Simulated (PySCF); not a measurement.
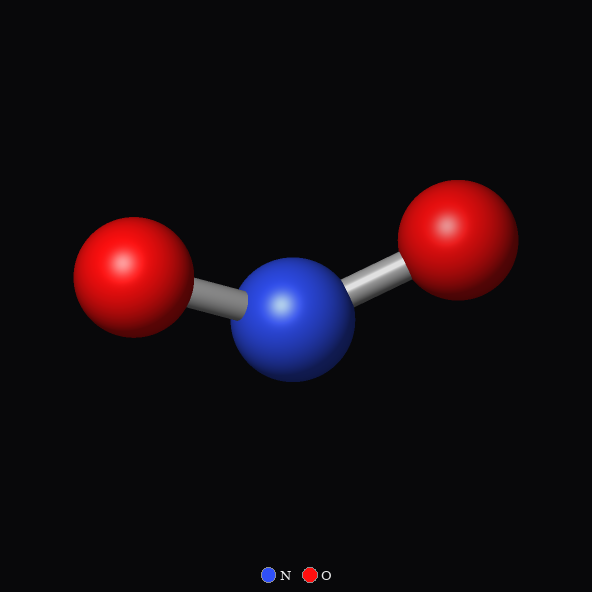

The picture shows a molecular structure as a ball-and-stick model. Every bond is drawn as one stick, whatever its order.

State: neutral, doublet.

Which formula does it have?

NO₂, 3 atoms: 1 nitrogen and 2 oxygen.

Which point group does it belong to?

C2v.

More results for the same structure follow; atom numbers are the same in all pictures, views and colours differ. The geometry was computed by an optimisation with B3LYP/def2-TZVP.

Shape

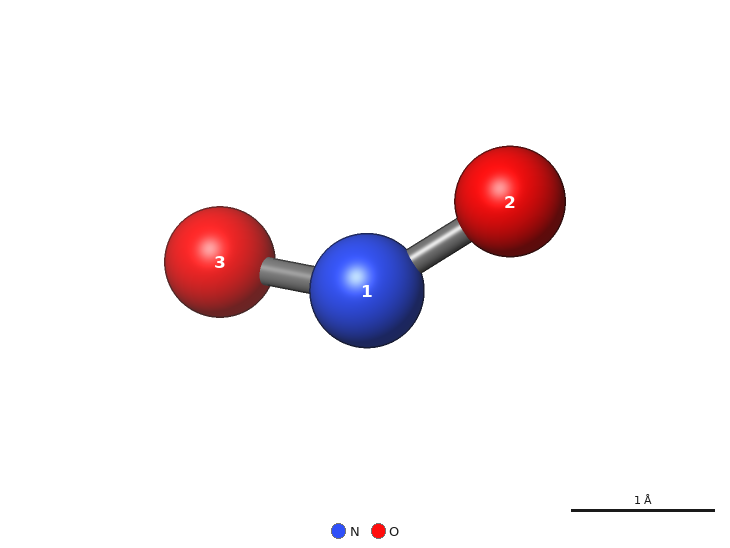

What is the geometry at N1?

N1 has 2 neighbours (O2 at 1.19, O3 at 1.19 Å); the arrangement is bent.

Spin distribution

The questions are on Mulliken spin populations. Properties computed with UKS-based B3LYP, N def2-TZVP, O def2-TZVP; non-relativistic; density fitting (PySCF 2.14.0).

Give the Mulliken spin populations atom by atom.

| atom | value (e) |
| --- | --- |
| N1 | 0.47 |
| O2 | 0.27 |
| O3 | 0.27 |

Vibrations

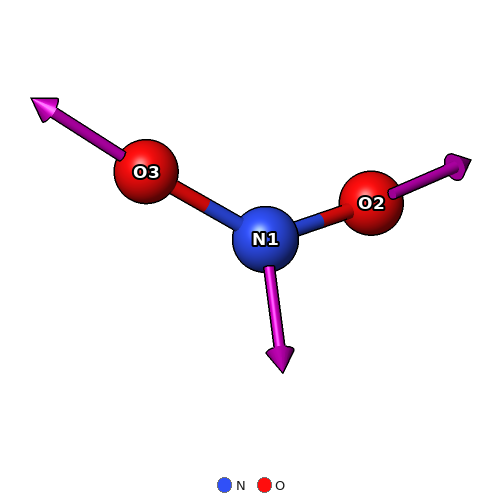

The arrows show one normal mode. Harmonic vibrations computed with UKS-based B3LYP, N def2-TZVP, O def2-TZVP; non-relativistic; density fitting (PySCF 2.14.0) at a stationary point of the same level.

Describe the motion.

Mostly in-phase stretching of 2 N–O bonds.

Estimate its harmonic wavenumber.

1394 cm⁻¹, symmetry a1 in C2v, infrared intensity 0.3 km/mol; it is mode 2 of 3 counted from the lowest.

Charges

The questions are on Mulliken charges. Level of theory: UKS-based B3LYP, N def2-TZVP, O def2-TZVP; non-relativistic; density fitting (PySCF 2.14.0).

List the Mulliken charges.

```json
{"atom": "N1", "value (e)": "0.36"}
{"atom": "O2", "value (e)": "−0.18"}
{"atom": "O3", "value (e)": "−0.18"}
```

Mulliken values depend strongly on the basis set.

The PySCF run behind this (3 atoms in its input) needed 12 s on 4 threads of Arm Neoverse V1. The host was shared, so the time is rough.
